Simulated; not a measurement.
## Geometry relaxation of SiHCl2O

- system: SiHCl2O, multiplicity 2, SMILES [O][SiH](Cl)Cl
- method: HF/6-31G*, UHF

The geometry comes from this level: PBE0-D4/def2-TZVP. Figures and captions count atoms from 1; the log counts them from 0 in places.

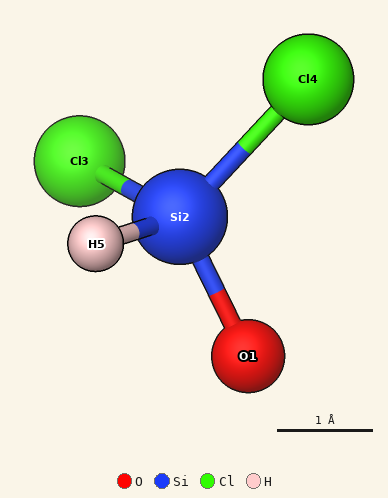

Figure 1. The input geometry (ball-and-stick view, seen at a tilt; atoms are numbered from 1 in the order of the input). Bond lengths as drawn: Cl–Si 2.03 Å, H–Si 1.48 Å and O–Si 1.65 Å.

**Input**
```yaml
crystal:
  periodic: [false, false, false]
  atoms:
    - {symbol: O, position_ang: [0.092100, -0.719000, 1.517100]}
    - {symbol: Si, position_ang: [0.084300, -0.040000, 0.014900]}
    - {symbol: Cl, position_ang: [-0.523700, 1.894600, 0.060800]}
    - {symbol: Cl, position_ang: [-1.112100, -1.056100, -1.269800]}
    - {symbol: H, position_ang: [1.509200, -0.153100, -0.364300]}
basis:
  gaussian: {orbitals: "6-31G*"}
magnetization: {spin_polarized: true, initial_magnetization: 1}
hamiltonian: {xc: hf}
relax: {f_tol: 0.002}
output: {orbitals: {seedname: orbitals}}
```

Run as:
```bash
dft run run.yaml --threads 1 --pin off --max-ram 3480MiB --events-out events.jsonl --progress --plain --runs-dir runs
```

**Log**
```
The last accepted step is kept in runs//last_step.txt (removed where the run ends without a failure and the disk answers)
Functional definition: HF
  name "HF"
  exchange = exact_x
  correlation = 0
721 factors; integrals over basis functions are off by at most 6.1e-4 eV
mean field evaluation 1: about -34914.4762 eV, gradient 3.3e1 eV
mean field evaluation 2: about -34914.5294 eV, gradient 3.3e1 eV
mean field evaluation 4: about -34922.0532 eV, gradient 8.4e0 eV
mean field evaluation 8: about -34923.4507 eV, gradient 7.1e-1 eV
mean field evaluation 16: about -34923.4952 eV, gradient 1.1e-4 eV
mean field evaluation 32: about -34923.4350 eV, gradient 1.5e-1 eV
mean field evaluation 64: about -34915.6758 eV, gradient 2.4e1 eV
mean field evaluation 96: about -34918.5804 eV, gradient 6.6e0 eV
mean field evaluation 128: about -34923.4864 eV, gradient 3.1e-1 eV
mean field -34923.49521329 eV, -1283.4147770933 hartree, gradient 6.3e-6 eV, S^2 0.755987; 3 other end points of the search recorded, 0 dependent functions left out
the calculation of the forces begins
reference -34923.49521329 eV, -1283.4147770933 hartree; 29, 28 occupied and 45, 46 virtual orbitals, 721 factors
relax step   1: F+E_penalty+E_count = -34923.49521329 eV  Δ(F+E_penalty+E_count) = +0.000e0 eV  max|allowed force component| = 8.437e-1 eV/Å  Δτ_max = 0.0000 Å  (237 SCF iters, accepted)
these checks for a lower state are left out or cut short: starts, cluster_reference, orbital_swaps, neighbouring_geometries, increment
721 factors; integrals over basis functions are off by at most 5.9e-4 eV
mean field evaluation 160: about -34923.5166 eV, gradient 5.2e-4 eV
mean field -34923.51664187 eV, -1283.4155645791 hartree, gradient 5.4e-7 eV, S^2 0.755760; 0 other end points of the search recorded, 0 dependent functions left out
the calculation of the forces begins
reference -34923.51664187 eV, -1283.4155645791 hartree; 29, 28 occupied and 45, 46 virtual orbitals, 721 factors
relax step   2: F+E_penalty+E_count = -34923.51664187 eV  Δ(F+E_penalty+E_count) = -2.143e-2 eV  max|allowed force component| = 2.417e-1 eV/Å  Δτ_max = 0.0401 Å  (85 SCF iters, accepted)
these checks for a lower state are left out or cut short: starts, cluster_reference, orbital_swaps, neighbouring_geometries, increment
721 factors; integrals over basis functions are off by at most 5.8e-4 eV
mean field -34923.51873814 eV, -1283.4156416153 hartree, gradient 1.1e-7 eV, S^2 0.755762; 0 other end points of the search recorded, 0 dependent functions left out
the calculation of the forces begins
reference -34923.51873814 eV, -1283.4156416153 hartree; 29, 28 occupied and 45, 46 virtual orbitals, 721 factors
relax step   3: F+E_penalty+E_count = -34923.51873814 eV  Δ(F+E_penalty+E_count) = -2.096e-3 eV  max|allowed force component| = 5.281e-2 eV/Å  Δτ_max = 0.0197 Å  (77 SCF iters, accepted)
these checks for a lower state are left out or cut short: starts, cluster_reference, orbital_swaps, neighbouring_geometries, increment
721 factors; integrals over basis functions are off by at most 5.8e-4 eV
mean field -34923.51887050 eV, -1283.4156464796 hartree, gradient 6.7e-6 eV, S^2 0.755760; 0 other end points of the search recorded, 0 dependent functions left out
the calculation of the forces begins
reference -34923.51887050 eV, -1283.4156464796 hartree; 29, 28 occupied and 45, 46 virtual orbitals, 721 factors
relax step   4: F+E_penalty+E_count = -34923.51887050 eV  Δ(F+E_penalty+E_count) = -1.324e-4 eV  max|allowed force component| = 9.267e-3 eV/Å  Δτ_max = 0.0040 Å  (47 SCF iters, accepted)
these checks for a lower state are left out or cut short: starts, cluster_reference, orbital_swaps, neighbouring_geometries, increment
721 factors; integrals over basis functions are off by at most 5.8e-4 eV
mean field evaluation 192: about -34923.5189 eV, gradient 1.8e-2 eV
mean field -34923.51887453 eV, -1283.4156466277 hartree, gradient 3.1e-6 eV, S^2 0.755763; 0 other end points of the search recorded, 0 dependent functions left out
the calculation of the forces begins
reference -34923.51887453 eV, -1283.4156466277 hartree; 29, 28 occupied and 45, 46 virtual orbitals, 721 factors
relax step   5: F+E_penalty+E_count = -34923.51887453 eV  Δ(F+E_penalty+E_count) = -4.032e-6 eV  max|allowed force component| = 2.209e-3 eV/Å  Δτ_max = 0.0004 Å  (43 SCF iters, accepted)
these checks for a lower state are left out or cut short: starts, cluster_reference, orbital_swaps, neighbouring_geometries, increment
721 factors; integrals over basis functions are off by at most 5.8e-4 eV
mean field -34923.51887465 eV, -1283.4156466319 hartree, gradient 5.1e-6 eV, S^2 0.755763; 0 other end points of the search recorded, 0 dependent functions left out
the calculation of the forces begins
reference -34923.51887465 eV, -1283.4156466319 hartree; 29, 28 occupied and 45, 46 virtual orbitals, 721 factors
relax step   6: F+E_penalty+E_count = -34923.51887465 eV  Δ(F+E_penalty+E_count) = -1.132e-7 eV  max|allowed force component| = 1.189e-4 eV/Å  Δτ_max = 0.0001 Å  (37 SCF iters, accepted)
721 factors; integrals over basis functions are off by at most 5.8e-4 eV
mean field evaluation 224: about -34923.5189 eV, gradient 6.8e-5 eV
mean field evaluation 256: about -34923.4838 eV, gradient 8.0e-2 eV
mean field evaluation 288: about -34921.0513 eV, gradient 4.4e0 eV
mean field evaluation 320: about -34917.4899 eV, gradient 8.7e0 eV
mean field evaluation 352: about -34923.5189 eV, gradient 1.6e-5 eV
```

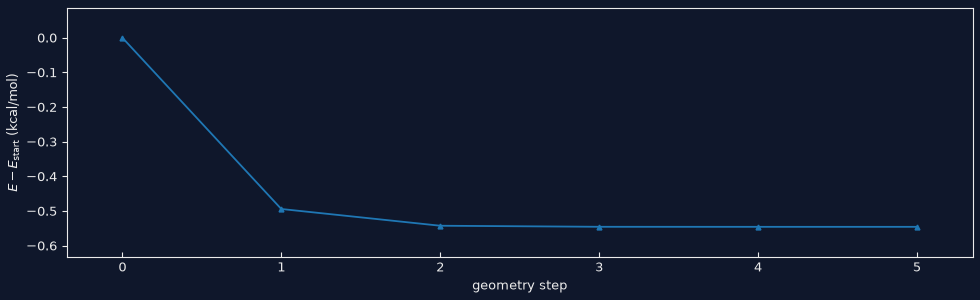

Figure 2. Progress of the relaxation, step by step (the first geometry is step 0 here and step 1 in the log).

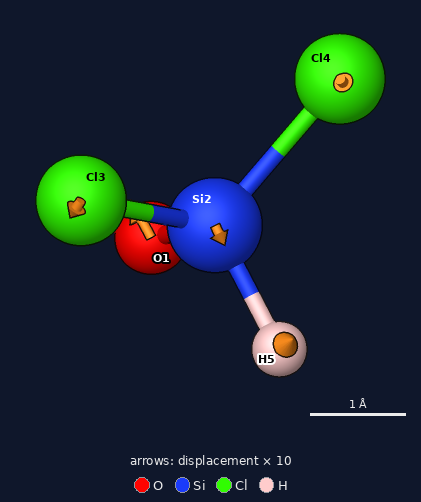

Figure 3. The starting structure with the displacements as orange arrows, magnified 10 times (ball-and-stick view, seen at a tilt). The two geometries are laid on each other by the best rigid fit. The atom that moves furthest after the best rigid fit is O1 (0.047 Å). Largest moves by element: O 0.047 Å, H 0.044 Å, Cl 0.026 Å, Si 0.025 Å. Distances before and after: Si2–H5 1.479 → 1.455 Å, O1–Si2 1.649 → 1.664 Å, Si2–Cl3 2.028 → 2.036 Å. Among the angles that change: O1–Si2–H5 101.4° → 105.6°. Over 5 geometry steps the energy falls by 0.55 kcal/mol. The largest force component goes from 0.84 to 0.00012 eV/Å. (Atoms are counted from 1 in the order of the input.)

```
mean field -34923.51887465 eV, -1283.4156466319 hartree, gradient 5.1e-6 eV, S^2 0.755763; 5 other end points of the search recorded, 0 dependent functions left out
the calculation of the forces begins
reference -34923.51887465 eV, -1283.4156466319 hartree; 29, 28 occupied and 45, 46 virtual orbitals, 721 factors
Total energy: -34923.51887465 eV, -1283.4156466319 hartree
Atom 0 at     0.046629    -0.715912     1.530418 Å, force    -0.000014    -0.000007     0.000013 eV/Å
Atom 1 at     0.108765    -0.042544     0.009748 Å, force    -0.000074     0.000073    -0.000119 eV/Å
Atom 2 at    -0.506992     1.896419     0.080879 Å, force     0.000052    -0.000114     0.000013 eV/Å
Atom 3 at    -1.099945    -1.077137    -1.260065 Å, force     0.000089     0.000044     0.000089 eV/Å
Atom 4 at     1.501343    -0.134426    -0.402279 Å, force    -0.000052     0.000004     0.000004 eV/Å
Dipole moment:     0.270472     0.001877    -0.123763 e Å
```

**Trajectory as extended XYZ (Å, eV, eV/Å), 6 frames, from step=1 to step=6**
```
5
Properties=species:S:1:pos:R:3:forces:R:3 step=1 energy=-34923.49521
O     0.0921   -0.7190    1.5171   -0.2212  -0.1571   0.4463
Si    0.0843   -0.0400    0.0149    0.8437   0.0390  -0.4579
Cl   -0.5237    1.8946    0.0608   -0.0475   0.1292   0.0731
Cl   -1.1121   -1.0561   -1.2698   -0.0969  -0.1169  -0.0382
H     1.5092   -0.1531   -0.3643   -0.4782   0.1058  -0.0234
5
Properties=species:S:1:pos:R:3:forces:R:3 step=2 energy=-34923.51664
O     0.0527   -0.7124    1.5200   -0.0273  -0.1036   0.2417
Si    0.1087   -0.0413    0.0070    0.0918   0.0687  -0.1929
Cl   -0.5148    1.8959    0.0812    0.0277  -0.0089  -0.0156
Cl   -1.1071   -1.0746   -1.2584    0.0310   0.0078  -0.0080
H     1.5103   -0.1413   -0.3911   -0.1232   0.0359  -0.0252
5
Properties=species:S:1:pos:R:3:forces:R:3 step=3 energy=-34923.51874
O     0.0470   -0.7165    1.5316   -0.0060  -0.0102   0.0253
Si    0.1074   -0.0432    0.0119   -0.0029   0.0243  -0.0528
Cl   -0.5046    1.8974    0.0805   -0.0096  -0.0110   0.0065
Cl   -1.0980   -1.0782   -1.2614   -0.0064   0.0051   0.0137
H     1.4980   -0.1330   -0.4039    0.0249  -0.0082   0.0073
5
Properties=species:S:1:pos:R:3:forces:R:3 step=4 energy=-34923.51887
O     0.0463   -0.7159    1.5305    0.0021  -0.0034   0.0067
Si    0.1091   -0.0427    0.0100   -0.0060   0.0054  -0.0093
Cl   -0.5071    1.8961    0.0807    0.0013   0.0017   0.0013
Cl   -1.1000   -1.0768   -1.2599    0.0005  -0.0024  -0.0005
H     1.5015   -0.1343   -0.4026    0.0022  -0.0012   0.0017
5
Properties=species:S:1:pos:R:3:forces:R:3 step=5 energy=-34923.51888
O     0.0466   -0.7159    1.5304    0.0001  -0.0006   0.0013
Si    0.1088   -0.0426    0.0098   -0.0010   0.0012  -0.0022
Cl   -0.5070    1.8964    0.0809    0.0005  -0.0007   0.0001
Cl   -1.1000   -1.0771   -1.2601    0.0007   0.0002   0.0006
H     1.5014   -0.1344   -0.4023   -0.0003   0.0000   0.0002
5
Properties=species:S:1:pos:R:3:forces:R:3 step=6 energy=-34923.51888
O     0.0466   -0.7159    1.5304    0.0000   0.0000   0.0000
Si    0.1088   -0.0425    0.0097   -0.0001   0.0001  -0.0001
Cl   -0.5070    1.8964    0.0809    0.0001  -0.0001   0.0000
Cl   -1.0999   -1.0771   -1.2601    0.0001   0.0000   0.0001
H     1.5013   -0.1344   -0.4023   -0.0001   0.0000   0.0000
```

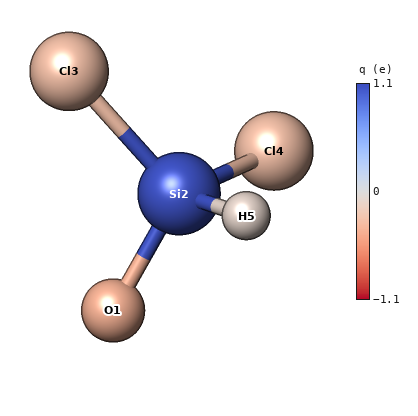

Figure 4. Mulliken charges, as the colour of each atom (ball-and-stick view, seen at a tilt; atoms are numbered from 1 in the order of the input; Mulliken charges depend strongly on the basis). By element: O −0.39, Si +1.06, Cl −0.29 and H −0.09 e.

**Key numbers**

```tsv
quantity	value
outcome	converged
total energy	−1283.415647 hartree
basis functions	74
largest force	0.000 eV/Å
⟨S²⟩	0.756
SCF solution under orbital rotations	stable
HOMO (either spin)	−12.94 eV
LUMO (either spin)	0.67 eV
dipole moment	1.43 D
hardware	1 thread of Arm Neoverse V1, 112 GiB of memory available, shared host
wall time	28 s
peak memory	0.22 GiB
```
